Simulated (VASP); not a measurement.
# Nb on the Ru site in Ru, part 3 of 4

Aim: the formation energy and local structure of Nb on the Ru site in Ru.

VASP 6.6.1, plane waves and PAW; the level of theory is named at each step.

So far. Step 2 (The host at zero pressure): The run ended after 6 ionic steps, 0.013 eV below its first step, once forces and stress met EDIFFG = -0.02. Step 3 (The supercell without the defect): The host is treated as a metal, as its relaxation found a gap under 0.3 eV or none, and only the neutral defect is run.

## (4) Reference Nb

This step: PBEsol; plane waves and PAW (Nb_pv) (VASP 6.6.1).

System of this step: Nb. It takes space group Im-3m (No. 229, cubic). Conventional cell: a = 3.300 Å, b = 3.300 Å, c = 3.300 Å, α = 90.00°, β = 90.00°, γ = 90.00°. Nb has 8 Nb at 2.86 Å nearest.

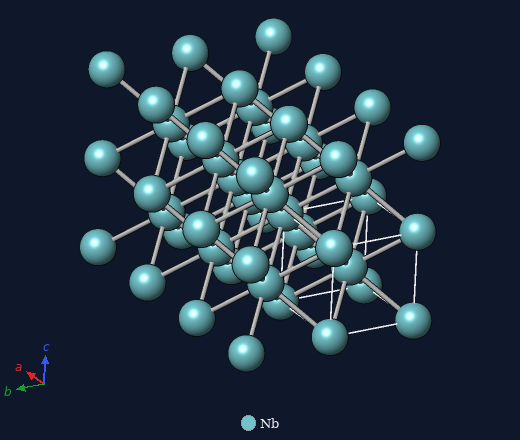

The cell of this step (niobium teal). 3×2×2 conventional cells are drawn. Some periodic images of atoms are drawn too.

The reference for Nb is its crystal, relaxed at the cutoff of the large cell.

INCAR

```
SYSTEM = Nb
PREC = Normal
ENCUT = 300
EDIFF = 1E-05
NELM = 120
ISMEAR = 1
SIGMA = 0.1
LREAL = Auto
ALGO = Fast
GGA = PS
NBANDS = 11
LASPH = .TRUE.
LORBIT = 11
LWAVE = .FALSE.
LCHARG = .FALSE.
KPAR = 8
IBRION = 2
NSW = 25
ISIF = 3
EDIFFG = -0.02
POTIM = 0.4
```

POSCAR

```
Nb
1.0
   -1.6500000000      1.6500000000      1.6500000000
    1.6500000000     -1.6500000000      1.6500000000
    1.6500000000      1.6500000000     -1.6500000000
Nb
1
Direct
    0.0000000000      0.0000000000      0.0000000000
```

KPOINTS

```
Automatic mesh
0
Gamma
11 11 11
0 0 0
```

PAW data sets: Nb_pv (PBE family, release 64).

On the command line:

```bash
$ mpirun -np 8 vasp_std
```

The log of the run:

```text
[banner, memory and clock lines left out]
running    8 mpi-ranks, on    1 nodes
 distrk:  each k-point on    1 cores,    8 groups
 distr:  one band on    1 cores,    1 groups

 POSCAR found type information on POSCAR Nb
 POSCAR found :  1 types and       1 ions
 [... a notice as in an earlier step ...]

|                                                                             |
|               ----> ADVICE to this user running VASP <----                  |
|                                                                             |
|     You have a (more or less) 'small supercell' and for smaller cells       |
|     it is recommended to use the reciprocal-space projection scheme!        |
|     The real-space optimization is not efficient for small cells and it     |
|     is also less accurate ...                                               |
|     Therefore, set LREAL=.FALSE. in the INCAR file.                         |
|                                                                             |

 [... a notice as in an earlier step ...]

 LDA part: xc-table for (Slater+PW92), standard interpolation
 POSCAR, INCAR and KPOINTS ok, starting setup
 FFT: planning ... GRIDC
 FFT: planning ... GRID_SOFT
 FFT: planning ... GRID
 WAVECAR not read
 entering main loop
       N       E                     dE             d eps       ncg     rms          rms(c)
DAV:   1     0.367845082057E+02    0.36785E+02   -0.46563E+03  1459   0.678E+02
DAV:   2    -0.104712693370E+02   -0.47256E+02   -0.44835E+02  1277   0.226E+02
DAV:   3    -0.113968342900E+02   -0.92556E+00   -0.89690E+00  1794   0.339E+01
DAV:   4    -0.114024063309E+02   -0.55720E-02   -0.55654E-02  1632   0.179E+00
DAV:   5    -0.114024492385E+02   -0.42908E-04   -0.42905E-04  1538   0.165E-01    0.185E+01
RMM:   6    -0.109108483059E+02    0.49160E+00   -0.31033E-01  1246   0.732E+00    0.711E+00
RMM:   7    -0.108081830093E+02    0.10267E+00   -0.60615E-01  1339   0.650E+00    0.534E-01
RMM:   8    -0.108068330986E+02    0.13499E-02   -0.22771E-02  1381   0.187E+00    0.885E-01
RMM:   9    -0.108057276084E+02    0.11055E-02   -0.44869E-03  1348   0.566E-01    0.479E-01
RMM:  10    -0.108053360947E+02    0.39151E-03   -0.74597E-04  1265   0.349E-01    0.100E-01
RMM:  11    -0.108053621084E+02   -0.26014E-04   -0.22965E-04  1229   0.134E-01    0.177E-02
RMM:  12    -0.108053644937E+02   -0.23854E-05   -0.15817E-05   960   0.560E-02
   1 F= -.10805364E+02 E0= -.10804899E+02  d E =-.108054E+02
 curvature:   0.00 expect dE= 0.000E+00 dE for cont linesearch  0.000E+00
 trial: gam= 0.00000 g(F)=  0.159E-62 g(S)=  0.790E-02 ort = 0.000E+00 (trialstep = 0.100E+01)
 search vector abs. value=  0.790E-02
 bond charge predicted
       N       E                     dE             d eps       ncg     rms          rms(c)
DAV:   1    -0.108695855463E+02   -0.64223E-01   -0.14210E+00  1343   0.151E+01    0.356E+00
RMM:   2    -0.108101795050E+02    0.59406E-01   -0.49445E-02  1240   0.318E+00    0.618E-01
RMM:   3    -0.108027855370E+02    0.73940E-02   -0.54859E-02  1358   0.209E+00    0.512E-01
RMM:   4    -0.108031848573E+02   -0.39932E-03   -0.22976E-03  1385   0.552E-01    0.148E-01
RMM:   5    -0.108033568441E+02   -0.17199E-03   -0.37543E-04  1272   0.255E-01    0.654E-02
RMM:   6    -0.108033754237E+02   -0.18580E-04   -0.91602E-05  1141   0.108E-01    0.214E-02
RMM:   7    -0.108033704304E+02    0.49933E-05   -0.16207E-05   966   0.608E-02
   2 F= -.10803370E+02 E0= -.10802957E+02  d E =0.199406E-02
 trial-energy change:    0.001994  1 .order    0.001873   -0.007896    0.011643
 step:   0.3953(harm=  0.4041)  dis= 0.00000  next Energy=   -10.806918 (dE=-0.155E-02)
 bond charge predicted
       N       E                     dE             d eps       ncg     rms          rms(c)
DAV:   1    -0.108312375523E+02   -0.27862E-01   -0.53507E-01  1314   0.942E+00    0.207E+00
RMM:   2    -0.108092171849E+02    0.22020E-01   -0.19241E-02  1239   0.197E+00    0.370E-01
RMM:   3    -0.108067179922E+02    0.24992E-02   -0.20691E-02  1353   0.127E+00    0.294E-01
RMM:   4    -0.108068344842E+02   -0.11649E-03   -0.80139E-04  1359   0.348E-01    0.725E-02
RMM:   5    -0.108068392068E+02   -0.47226E-05   -0.18959E-04  1245   0.171E-01    0.427E-02
RMM:   6    -0.108068405965E+02   -0.13897E-05   -0.35493E-05  1044   0.726E-02
   3 F= -.10806841E+02 E0= -.10806338E+02  d E =-.147610E-02
 curvature:  -0.20 expect dE=-0.135E-05 dE for cont linesearch -0.135E-05
 trial: gam= 0.00000 g(F)=  0.270E-63 g(S)=  0.666E-05 ort =-0.229E-03 (trialstep = 0.879E+00)
 search vector abs. value=  0.666E-05
 reached required accuracy - stopping structural energy minimisation
```

Elapsed: 6.8 s, on 8 MPI ranks of AMD EPYC 7R43, shared host; peak memory 0.63 GiB.

From OUTCAR (step 4):

```text
  LATTYP: Found a body centered cubic cell.
 ALAT       =     3.3000000000

 Subroutine GETGRP returns: Found 48 space group operations
 (whereof 48 operations were pure point group operations)

The static configuration has the point symmetry O_h .

 Found     56 irreducible k-points:

   k-points           NKPTS =     56   k-points in BZ     NKDIM =     56   number of bands    NBANDS=     11

   dimension x,y,z NGX =    12 NGY =   12 NGZ =   12
   dimension x,y,z NGXF=    24 NGYF=   24 NGZF=   24

   ENCUT  =  300.0 eV  22.05 Ry    4.70 a.u.   4.04  4.04  4.04*2*pi/ulx,y,z

   NELECT =      11.0000    total number of electrons

 E-fermi :   4.8978

 k-point     1 :       0.0000    0.0000    0.0000
  band No.  band energies     occupation
      1     -24.6253      2.00000
      2     -24.6253      2.00000
      3     -24.6253      2.00000
      4      -1.0413      2.00000
      5       5.2965     -0.00000
      6       5.2965     -0.00000
      7       5.2965     -0.00000
      8       8.2499      0.00000
      9       8.2499      0.00000
    ...

 k-point     2 :       0.0909    0.0000    0.0000
  band No.  band energies     occupation
      1     -24.7487      2.00000
      2     -24.6623      2.00000
      3     -24.6263      2.00000
      4      -0.6968      2.00000
      5       5.0905     -0.02008
      6       5.2442     -0.00001
      7       5.6354     -0.00000
      8       7.9659      0.00000
      9       8.2592      0.00000
    ...

  Total        0.0075842      0.0075842      0.0075842     -0.0000000     -0.0000000      0.0000000
  in kB        0.6844018      0.6844018      0.6844018     -0.0000000     -0.0000000      0.0000000
  external PRESSURE =       0.6844018 kB  Pullay stress =       0.0000000 kB

  energy-cutoff  :      300.00
  volume of cell :       17.75
      direct lattice vectors                 reciprocal lattice vectors
    -1.643426888  1.643426888  1.643426888     0.000000000  0.304242314  0.304242314
     1.643426888 -1.643426888  1.643426888     0.304242314  0.000000000  0.304242314
     1.643426888  1.643426888 -1.643426888     0.304242314  0.304242314  0.000000000

 POSITION                                       TOTAL-FORCE (eV/Angst)
 -----------------------------------------------------------------------------------
      0.00000      0.00000      0.00000         0.000000      0.000000     -0.000000
 -----------------------------------------------------------------------------------
    total drift:                               -0.000000     -0.000000      0.000000

  FREE ENERGIE OF THE ION-ELECTRON SYSTEM (eV)
  ---------------------------------------------------
  free  energy   TOTEN  =       -10.8068405965 eV

  energy  without entropy=      -10.8053316476  energy(sigma->0) =      -10.80633761

 total charge
# of ion       s       p       d       tot
------------------------------------------
    1        0.434   6.312   3.122   9.868

[... 1 part as in an earlier step ...]

[... 7 further parts left out ...]
```

This run has no spin polarisation. Its electron count is odd, so without a moment it is a metal by construction. The k-mesh is coarse for a metal. The run keeps the 48 symmetry operations of its start, so it cannot find a distortion of lower symmetry.

The steps of the relaxation:

| step | energy less that of the first step (eV) | largest force (eV/Å) | pressure (GPa) | volume (Å³) |
| --- | --- | --- | --- | --- |
| 1 | 0.0000 | 0.0000 | -2.33 | 17.97 |
| 2 | 0.0020 | 0.0000 | 3.54 | 17.43 |
| 3 | -0.0015 | 0.0000 | 0.07 | 17.75 |

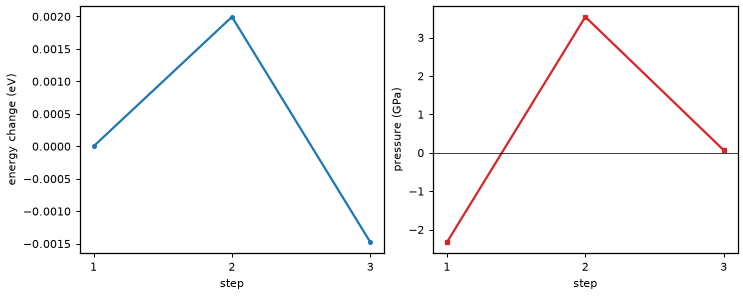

Energy and pressure along the relaxation.

| conventional cell, symmetrised | before | after | change |
| --- | --- | --- | --- |
| a (Å) | 3.300 | 3.287 | -0.4 % |
| b (Å) | 3.300 | 3.287 | -0.4 % |
| c (Å) | 3.300 | 3.287 | -0.4 % |
| volume (Å³/atom) | 17.97 | 17.75 | -1.2 % |

The relaxed structure:

```cif
data_structure
_symmetry_space_group_name_H-M 'P 1'
_symmetry_Int_Tables_number 1
_cell_length_a 2.8465
_cell_length_b 2.8465
_cell_length_c 2.8465
_cell_angle_alpha 109.471
_cell_angle_beta 109.471
_cell_angle_gamma 109.471
_cell_volume 17.75
loop_
_atom_site_label
_atom_site_type_symbol
_atom_site_fract_x
_atom_site_fract_y
_atom_site_fract_z
_atom_site_occupancy
Nb1 Nb 0.00000 0.00000 0.00000 1
```

Numbers from this step:

```yaml
electronic_steps: 25
electrons: 11
free_energy_toten: -10.81 eV
energy_at_zero_smearing: -10.81 eV
fermi_energy: 4.898 eV
```

The run ended after 3 ionic steps, 0.001 eV below its first step, once forces and stress met EDIFFG = -0.02.

Energy at zero smearing: -10.80634 eV.

(Continued in part 4 of 4.)

[Lines on the potential files, build, host, timing and source positions are cut from VASP's logs without a mark.]

[Logs are printed without paths, hosts, clocks, repeated set-up lines and the standing remarks that a program may print on its own settings, such as how far it seeks lower states.]

[Hosts, paths, dates, database ids (printed as entryN), source tags and the programs' standing remarks are cut or masked in the printed files.]

[Runs that stopped without an error message from VASP are left out.]

[In band tables of VASP the shares of atoms and orbitals are scaled to a sum of 1 inside the atoms' spheres.]
